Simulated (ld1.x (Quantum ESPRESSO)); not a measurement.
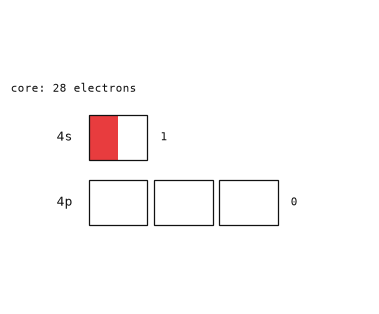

The valence shells of the reference configuration: a box for each of the 2l + 1 orbitals, shaded by the share of the shell that is filled, with the electron count at the right.

## Run report: Ga, pseudopotential generation (part 1 of 2)

Gallium (Ga, Z = 31), core [Ar] 3d10, reference valence 4s1 4p0 (an ion of charge +2), valence charge 3. Computed at this level: ultrasoft potential, PBE, scalar-relativistic, made with ld1.x (Quantum ESPRESSO) 7.5.

Input file:
```
 &input
   title='Ga', zed=31., rel=1, dft='PBE', iswitch=3,
   config='[Ar] 3d10 4s1 4p0',
   nld=2, rlderiv=2.55, eminld=-4.0, emaxld=5.0, deld=0.02
 /
 &inputp
   pseudotype=3, tm=.true., lloc=-1, rcloc=2.05,
   nlcc=.false.,
   which_augfun='PSQ', rmatch_augfun_nc=.true.,
   file_pseudopw='Ga.UPF', file_wfcaegen='ae.wfc', file_wfcncgen='nc.wfc', file_beta='beta', file_chi='chi', file_wfcusgen='us.wfc'
 /
4
4S  1  0   1.00   0.00  1.65  1.78  0.0
4S  1  0   0.00  -1.15  1.65  1.78  0.0
4P  2  1   0.00   0.00  2.00  2.35  0.0
4P  2  1   0.00  -0.65  2.00  2.35  0.0
 &test
   configts(1)='4s1 4p0'
 /
```

Input of the test run:
```
 &input
   title='Ga', zed=31., rel=1, dft='PBE', iswitch=2,
   config='[Ar] 3d10 4s1 4p0'
 /
 &test
   file_pseudo='Ga.UPF', nconf=8,
   configts(1)='4s1 4p0',
   configts(2)='4s2 4p1',
   configts(3)='4s2 4p0',
   configts(4)='4s2 4p0.5',
   configts(5)='4s2 4p1.3',
   configts(6)='4s1 4p2',
   configts(7)='4s1 4p1',
   configts(8)='4s0 4p3'
 /
```

Launched with:
```bash
ld1.x < Ga.in > Ga.out
```

The program's output:
```
     Program LD1 v.7.5
     --------------------------- All-electron run ----------------------------

     Ga
     scalar relativistic calculation

     atomic number is 31.00
     dft =PBE   lsd =0 sic =0 latt =0  beta=0.20 tr2=1.0E-14
     Exchange-correlation= PBE
                           (   1   4   3   4   0   0   0)
     mesh =1205 r(mesh) = 101.09016 a.u. xmin = -7.00 dx = 0.01250
     1 Ry =  13.60569312 eV, c = 137.03599908

     n l     nl                  e(Ry)          e(Ha)          e(eV)
     1 0     1S 1( 2.00)      -753.4000      -376.7000    -10250.5296
     2 0     2S 1( 2.00)       -94.2652       -47.1326     -1282.5437
     2 1     2P 1( 6.00)       -82.2514       -41.1257     -1119.0870
     3 0     3S 1( 2.00)       -12.3815        -6.1907      -168.4586
     3 1     3P 1( 6.00)        -8.7607        -4.3804      -119.1957
     3 2     3D 1(10.00)        -2.8927        -1.4464       -39.3577
     4 0     4S 1( 1.00)        -1.9161        -0.9580       -26.0693
     4 1     4P 1( 0.00)        -1.3038        -0.6519       -17.7387

     final scf error:  4.6E-15 reached in  28 iterations

     Etot =   -3885.908206 Ry,   -1942.954103 Ha,  -52870.474560 eV

     Ekin =    3952.057652 Ry,    1976.028826 Ha,   53770.483615 eV
     Encl =   -9321.864574 Ry,   -4660.932287 Ha, -126830.428733 eV
     Eh   =    1633.918007 Ry,     816.959004 Ha,   22230.586997 eV
     Exc  =    -150.019291 Ry,     -75.009646 Ha,   -2041.116438 eV

     normalization and overlap integrals

     s(1S/1S) =  1.000000  <r> =   0.0486  <r2> =    0.0032  r(max) =   0.0319
     s(2S/2S) =  1.000000  <r> =   0.2178  <r2> =    0.0560  r(max) =   0.1833
     s(2P/2P) =  1.000000  <r> =   0.1907  <r2> =    0.0446  r(max) =   0.1464
     s(3S/3S) =  1.000000  <r> =   0.6519  <r2> =    0.4908  r(max) =   0.5647
     s(3P/3P) =  1.000000  <r> =   0.6791  <r2> =    0.5439  r(max) =   0.5647
     s(3D/3D) =  1.000000  <r> =   0.7980  <r2> =    0.8242  r(max) =   0.5305
     s(4S/4S) =  1.000000  <r> =   2.0767  <r2> =    4.9124  r(max) =   1.7834
     s(4P/4P) =  1.000000  <r> =   2.5182  <r2> =    7.2622  r(max) =   2.1244

     ------------------------ End of All-electron run ------------------------

     --------------------- Generating US pseudopotential ---------------------

      Generating local potential from pseudized AE potential:
      Matching radius rcloc =   2.0500

      Local pseudo, rcloc= 2.046 Estimated cut-off energy=     5.46 Ry
      Wfc-us  4S rcutus= 1.761  Estimated cut-off energy=    14.27 Ry
      Wfc-us  4S rcutus= 1.761  Estimated cut-off energy=    15.41 Ry
      Wfc-us  4P rcutus= 2.377  Estimated cut-off energy=    13.54 Ry
      Wfc-us  4P rcutus= 2.377  Estimated cut-off energy=    15.07 Ry

     Q pseudized with Bessel functions
     Expected ecutrho=      73.7641 due to l1=  0   l2=  1

     ------------------- End of pseudopotential generation -------------------

     --------------------------- All-electron run ----------------------------

     Ga
     scalar relativistic calculation

     atomic number is 31.00
     dft =PBE   lsd =0 sic =0 latt =0  beta=0.20 tr2=1.0E-14
     Exchange-correlation= PBE
                           (   1   4   3   4   0   0   0)
     mesh =1205 r(mesh) = 101.09016 a.u. xmin = -7.00 dx = 0.01250
     1 Ry =  13.60569312 eV, c = 137.03599908

     n l     nl                  e(Ry)          e(Ha)          e(eV)
     1 0     1S 1( 2.00)      -753.4000      -376.7000    -10250.5296
     2 0     2S 1( 2.00)       -94.2652       -47.1326     -1282.5437
     2 1     2P 1( 6.00)       -82.2514       -41.1257     -1119.0870
     3 0     3S 1( 2.00)       -12.3815        -6.1907      -168.4586
     3 1     3P 1( 6.00)        -8.7607        -4.3804      -119.1957
     3 2     3D 1(10.00)        -2.8927        -1.4464       -39.3577
     4 0     4S 1( 1.00)        -1.9161        -0.9580       -26.0693
     4 1     4P 1( 0.00)        -1.3038        -0.6519       -17.7387

     final scf error:  4.6E-15 reached in  28 iterations

     Etot =   -3885.908206 Ry,   -1942.954103 Ha,  -52870.474560 eV

     Ekin =    3952.057652 Ry,    1976.028826 Ha,   53770.483615 eV
     Encl =   -9321.864574 Ry,   -4660.932287 Ha, -126830.428733 eV
     Eh   =    1633.918007 Ry,     816.959004 Ha,   22230.586997 eV
     Exc  =    -150.019291 Ry,     -75.009646 Ha,   -2041.116438 eV

     normalization and overlap integrals

     s(1S/1S) =  1.000000  <r> =   0.0486  <r2> =    0.0032  r(max) =   0.0319
     s(2S/2S) =  1.000000  <r> =   0.2178  <r2> =    0.0560  r(max) =   0.1833
     s(2P/2P) =  1.000000  <r> =   0.1907  <r2> =    0.0446  r(max) =   0.1464
     s(3S/3S) =  1.000000  <r> =   0.6519  <r2> =    0.4908  r(max) =   0.5647
     s(3P/3P) =  1.000000  <r> =   0.6791  <r2> =    0.5439  r(max) =   0.5647
     s(3D/3D) =  1.000000  <r> =   0.7980  <r2> =    0.8242  r(max) =   0.5305
     s(4S/4S) =  1.000000  <r> =   2.0767  <r2> =    4.9124  r(max) =   1.7834
     s(4P/4P) =  1.000000  <r> =   2.5182  <r2> =    7.2622  r(max) =   2.1244

     ------------------------ End of All-electron run ------------------------

     Computing logarithmic derivative in   2.54666
     Computing logarithmic derivative in   2.54666
     Computing the partial wave expansion
     R is outside the sphere for l=    0 j= 0.00
     R is outside the sphere for l=    0 j= 0.00
     R is outside the sphere for l=    1 j= 0.00
     R is outside the sphere for l=    1 j= 0.00

     ---------------------- Testing the pseudopotential ----------------------

     Ga
     scalar relativistic calculation

     atomic number is 31.00   valence charge is  3.00
     dft =PBE   lsd =0 sic =0 latt =0  beta=0.20 tr2=1.0E-14
     mesh =1205 r(mesh) = 101.09016 xmin = -7.00 dx = 0.01250

     n l     nl             e AE (Ry)        e PS (Ry)    De AE-PS (Ry)
     1 0     4S   1( 1.00)       -1.91606       -1.91606        0.00000
     2 1     4P   1( 0.00)       -1.30377       -1.30377        0.00000

     eps = 3.6E-17  iter =  4

     Etot =   -3885.908206 Ry,   -1942.954103 Ha,  -52870.474560 eV
     Etotps =    -2.238715 Ry,      -1.119358 Ha,     -30.459273 eV

     Ekin =       0.566046 Ry,       0.283023 Ha,       7.701446 eV
     Encl =      -3.431138 Ry,      -1.715569 Ha,     -46.683009 eV
     Ehrt =       0.433556 Ry,       0.216778 Ha,       5.898829 eV
     Ecxc =      -0.397991 Ry,      -0.198995 Ha,      -5.414940 eV
     Epseu=       0.590812 Ry,       0.295406 Ha,       8.038402 eV

     ---------------------- End of pseudopotential test ----------------------
```

Output of the test run (extracts):
```
     ---------------------- Testing the pseudopotential ----------------------

     Ga
     scalar relativistic calculation

     atomic number is 31.00   valence charge is  3.00
     dft =PBE   lsd =0 sic =0 latt =0  beta=0.20 tr2=1.0E-14
     mesh =1205 r(mesh) = 101.09016 xmin = -7.00 dx = 0.01250

     n l     nl             e AE (Ry)        e PS (Ry)    De AE-PS (Ry)
     1 0     4S   1( 1.00)       -1.91606       -1.91606        0.00000
     2 1     4P   1( 0.00)       -1.30377       -1.30377        0.00000

     eps = 3.6E-17  iter =  4

     Etot =   -3885.908206 Ry,   -1942.954103 Ha,  -52870.474558 eV
     Etotps =    -2.238715 Ry,      -1.119358 Ha,     -30.459273 eV

     Ekin =       0.566046 Ry,       0.283023 Ha,       7.701446 eV
     Encl =      -3.431138 Ry,      -1.715569 Ha,     -46.683009 eV
     Ehrt =       0.433556 Ry,       0.216778 Ha,       5.898829 eV
     Ecxc =      -0.397991 Ry,      -0.198995 Ha,      -5.414940 eV
     Epseu=       0.590812 Ry,       0.295406 Ha,       8.038402 eV

     ---------------------- End of pseudopotential test ----------------------

     ---------------------- Testing the pseudopotential ----------------------

     Ga
     scalar relativistic calculation

     atomic number is 31.00   valence charge is  3.00
     dft =PBE   lsd =0 sic =0 latt =0  beta=0.20 tr2=1.0E-14
     mesh =1205 r(mesh) = 101.09016 xmin = -7.00 dx = 0.01250

     n l     nl             e AE (Ry)        e PS (Ry)    De AE-PS (Ry)
     1 0     4S   1( 2.00)       -0.65769       -0.66623        0.00854  !
     2 1     4P   1( 1.00)       -0.18956       -0.19650        0.00694  !

     eps = 9.3E-15  iter = 20

     Etot =   -3887.879138 Ry,   -1943.939569 Ha,  -52897.290452 eV
     Etotps =    -4.228597 Ry,      -2.114299 Ha,     -57.532995 eV
     dEtot_ae =      -1.970932 Ry
     dEtot_ps =      -1.989882 Ry,   Delta E=       0.018950 Ry

     Ekin =       1.446719 Ry,       0.723359 Ha,      19.683614 eV
     Encl =      -8.421921 Ry,      -4.210960 Ha,    -114.586068 eV
     Ehrt =       3.066124 Ry,       1.533062 Ha,      41.716746 eV
     Ecxc =      -1.279702 Ry,      -0.639851 Ha,     -17.411231 eV
     Epseu=       0.960182 Ry,       0.480091 Ha,      13.063943 eV

     ---------------------- End of pseudopotential test ----------------------

     ---------------------- Testing the pseudopotential ----------------------

     Ga
     scalar relativistic calculation

     atomic number is 31.00   valence charge is  3.00
     dft =PBE   lsd =0 sic =0 latt =0  beta=0.20 tr2=1.0E-14
     mesh =1205 r(mesh) = 101.09016 xmin = -7.00 dx = 0.01250

     n l     nl             e AE (Ry)        e PS (Ry)    De AE-PS (Ry)
     1 0     4S   1( 2.00)       -1.20034       -1.21356        0.01322  !
     2 1     4P   1( 0.00)       -0.66647       -0.67624        0.00977  !

     eps = 4.2E-15  iter = 15

     Etot =   -3887.461073 Ry,   -1943.730537 Ha,  -52891.602393 eV
     Etotps =    -3.801484 Ry,      -1.900742 Ha,     -51.721829 eV
     dEtot_ae =      -1.552867 Ry
     dEtot_ps =      -1.562769 Ry,   Delta E=       0.009902 Ry

     Ekin =       0.970271 Ry,       0.485136 Ha,      13.201216 eV
     Encl =      -6.502739 Ry,      -3.251369 Ha,     -88.474266 eV
     Ehrt =       1.631954 Ry,       0.815977 Ha,      22.203861 eV
     Ecxc =      -0.911061 Ry,      -0.455530 Ha,     -12.395611 eV
     Epseu=       1.010090 Ry,       0.505045 Ha,      13.742971 eV

     ---------------------- End of pseudopotential test ----------------------

     ---------------------- Testing the pseudopotential ----------------------

     Ga
     scalar relativistic calculation

     atomic number is 31.00   valence charge is  3.00
     dft =PBE   lsd =0 sic =0 latt =0  beta=0.20 tr2=1.0E-14
     mesh =1205 r(mesh) = 101.09016 xmin = -7.00 dx = 0.01250

     n l     nl             e AE (Ry)        e PS (Ry)    De AE-PS (Ry)
     1 0     4S   1( 2.00)       -0.91338       -0.92498        0.01160  !
     2 1     4P   1( 0.50)       -0.41320       -0.42251        0.00931  !

     eps = 4.7E-15  iter = 15

     Etot =   -3887.729917 Ry,   -1943.864958 Ha,  -52895.260192 eV
     Etotps =    -4.075231 Ry,      -2.037615 Ha,     -55.446340 eV
     dEtot_ae =      -1.821710 Ry
     dEtot_ps =      -1.836516 Ry,   Delta E=       0.014805 Ry

     Ekin =       1.257451 Ry,       0.628726 Ha,      17.108497 eV
     Encl =      -7.539831 Ry,      -3.769916 Ha,    -102.584630 eV
     Ehrt =       2.329071 Ry,       1.164535 Ha,      31.688622 eV
     Ecxc =      -1.106488 Ry,      -0.553244 Ha,     -15.054535 eV
     Epseu=       0.984566 Ry,       0.492283 Ha,      13.395705 eV

     ---------------------- End of pseudopotential test ----------------------

     ---------------------- Testing the pseudopotential ----------------------

     Ga
     scalar relativistic calculation

     atomic number is 31.00   valence charge is  3.00
     dft =PBE   lsd =0 sic =0 latt =0  beta=0.20 tr2=1.0E-14
     mesh =1205 r(mesh) = 101.09016 xmin = -7.00 dx = 0.01250

     n l     nl             e AE (Ry)        e PS (Ry)    De AE-PS (Ry)
     1 0     4S   1( 2.00)       -0.52577       -0.53173        0.00596  !
     2 1     4P   1( 1.30)       -0.07511       -0.07979        0.00468

     eps = 3.1E-15  iter = 14

     Etot =   -3887.918382 Ry,   -1943.959191 Ha,  -52897.824395 eV
     Etotps =    -4.269605 Ry,      -2.134802 Ha,     -58.090930 eV
     dEtot_ae =      -2.010176 Ry
     dEtot_ps =      -2.030889 Ry,   Delta E=       0.020713 Ry

     Ekin =       1.512629 Ry,       0.756314 Ha,      20.580363 eV
     Encl =      -8.858787 Ry,      -4.429394 Ha,    -120.529942 eV
     Ehrt =       3.494657 Ry,       1.747329 Ha,      47.547232 eV
     Ecxc =      -1.365768 Ry,      -0.682884 Ha,     -18.582227 eV
     Epseu=       0.947665 Ry,       0.473833 Ha,      12.893644 eV

     ---------------------- End of pseudopotential test ----------------------

     ---------------------- Testing the pseudopotential ----------------------

     Ga
     scalar relativistic calculation

     atomic number is 31.00   valence charge is  3.00
     dft =PBE   lsd =0 sic =0 latt =0  beta=0.20 tr2=1.0E-14
     mesh =1205 r(mesh) = 101.09016 xmin = -7.00 dx = 0.01250

     n l     nl             e AE (Ry)        e PS (Ry)    De AE-PS (Ry)
     1 0     4S   1( 1.00)       -0.73819       -0.74368        0.00549  !
     2 1     4P   1( 2.00)       -0.24611       -0.25377        0.00766  !

     eps = 6.3E-15  iter = 20

     Etot =   -3887.398627 Ry,   -1943.699314 Ha,  -52890.752772 eV
     Etotps =    -3.748152 Ry,      -1.874076 Ha,     -50.996210 eV
     dEtot_ae =      -1.490421 Ry
     dEtot_ps =      -1.509437 Ry,   Delta E=       0.019016 Ry

     Ekin =       1.771954 Ry,       0.885977 Ha,      24.108668 eV
     Encl =      -7.792614 Ry,      -3.896307 Ha,    -106.023920 eV
     Ehrt =       2.837918 Ry,       1.418959 Ha,      38.611844 eV
     Ecxc =      -1.182278 Ry,      -0.591139 Ha,     -16.085707 eV
     Epseu=       0.616867 Ry,       0.308434 Ha,       8.392905 eV

     ---------------------- End of pseudopotential test ----------------------
```

(Continued in part 2.) Outcome of the run: generated.

The calculation behind this needed 1.1 s (wall time) on one thread (processor not recorded).
